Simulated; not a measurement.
# Ca on the B site in BN: how the atoms around it move

Ca on the B site in BN, a crystal with space group P6₃mc: neutral, in a supercell of 128 atoms whose total spin moment was set to 1 μB. The atoms were relaxed with r²SCAN.

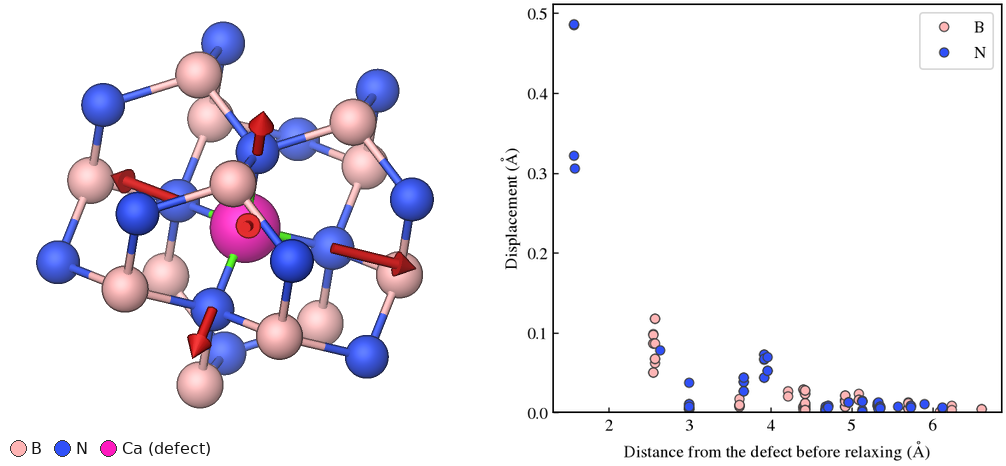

Left: the surroundings of the defect before relaxing, with arrows 3 times as long as the displacements. Right: how far each other atom moves.

The nearest neighbours of the Ca atom are four N. Their distance from it grows from 1.56 to 1.97 Å on average. They don't all do so alike: afterwards they lie between 1.94 and 2.01 Å away. Ca itself leaves the site's centre by 0.20 Å. The largest displacement of another atom is 0.49 Å; beyond 4.9 Å, half the shortest distance between a defect and its periodic image, no atom moves by more than 0.03 Å.

Run time: 17 min on 4 threads of Arm Neoverse V1, shared host (relaxation of atoms, r2SCAN, spin-polarised, CaB63N64, 128 atoms, k-mesh 1×1×1, cutoff 500 eV).
